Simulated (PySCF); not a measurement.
C3H10O2Si2

Input

```
{"job": {"xc": "PBE0", "basis": "pcSseg-1", "kind": "nmr", "pop": true}, "charge": 0, "multiplicity": 1}
C     -2.633961     0.062020    -0.009210
C     -1.374114     0.892965    -0.217386
Si     0.127857    -0.189691    -0.597893
C      0.875394    -1.091785     0.931465
O      2.245215    -0.727303     0.991118
Si     2.796005     0.389738    -0.050433
O      1.441477     0.712177    -0.931726
H     -3.492517     0.699678     0.193117
H     -2.510994    -0.621842     0.827062
H     -2.849215    -0.527799    -0.896345
H     -1.197509     1.508213     0.667096
H     -1.535949     1.581809    -1.046458
H     -0.052867    -1.122955    -1.712045
H      0.828055    -2.181582     0.865819
H      0.412742    -0.802080     1.880255
H      3.771321    -0.198006    -0.950262
H      3.142062     1.628473     0.623993
```

Command:

```sh
OMP_NUM_THREADS=1 python ens_run.py task.json out
```

Geometry: GFN2-xTB.

Theory: PBE0/pcSseg-1, SCF density, gas phase, non-relativistic (PySCF).

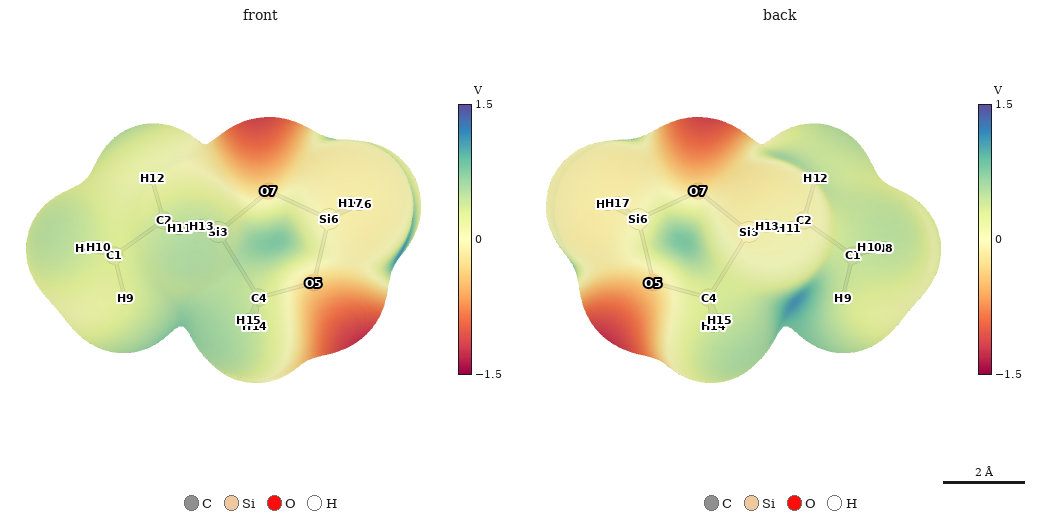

Figure 1. The molecular electrostatic potential painted on the density surface at 0.001 e/bohr³, seen from the front and from behind; the colour scale runs from red (negative) to blue (positive).

Which sites attract a positive test charge, and which a negative one?

A positive charge is drawn to the negative regions and a negative charge to the positive ones. The most negative region (about −1.2 V) lies over O5, the most positive (about +1.1 V) over Si3 and Si6. O5 is a likely acceptor of a hydrogen bond.

How polar is the molecule by this calculation?

Its dipole moment is 1.63 D.

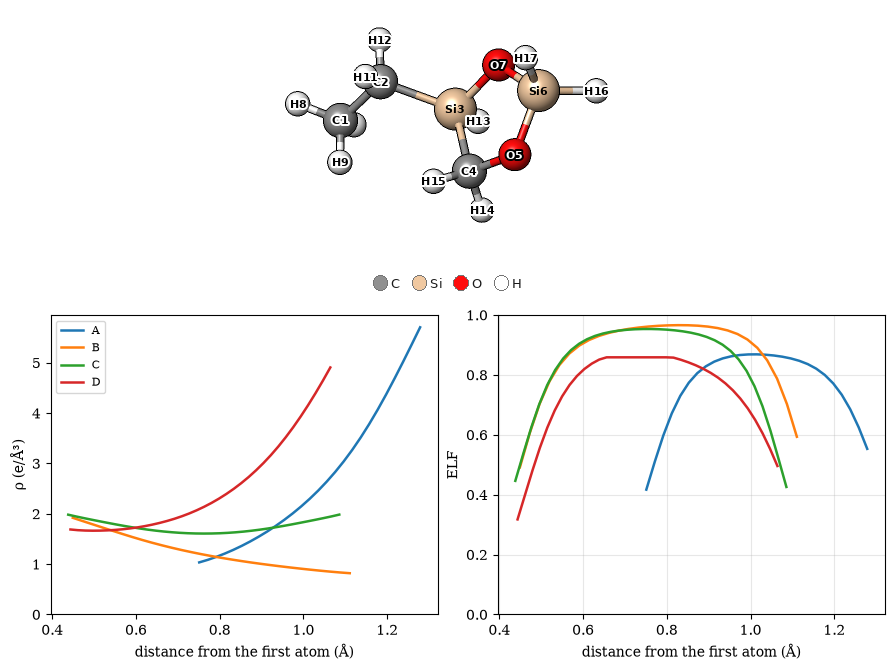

Figure 2. Total electron density and electron localisation function along straight lines between neighbouring atoms. The curves leave out the atomic cores. The structure is drawn too.

Which curve belongs to which contact (C–C, C–O, C–Si and Si–O)? The first atom named is at distance zero.

Curve A: Si–O (1.62 Å): ρ is about 1.2 e/Å³ halfway; the ELF peaks at about 0.85 between the atoms (a polar covalent bond). Curve B: C–Si (1.89 Å): the density is about 0.96 e/Å³ at the midpoint; the ELF peaks at about 0.95 between the atoms (localised, covalent bonding). Curve C: C–C (1.52 Å): the density is about 1.6 e/Å³ at the midpoint; the ELF peaks at about 0.95 between the atoms; localised, covalent bonding. Curve D: C–O (1.42 Å): ρ at the midpoint is about 2 e/Å³, with its minimum of 1.7 e/Å³ about 0.5 Å from C; the ELF peaks at about 0.85 between the atoms; a polar covalent bond.

Run time: the PBE0/pcSseg-1 NMR shielding run behind this (17 atoms in its input) took 29 s of wall time on one thread of AMD EPYC 7B13, with a peak memory of 0.85 GiB. The host was shared, so the time is rough.
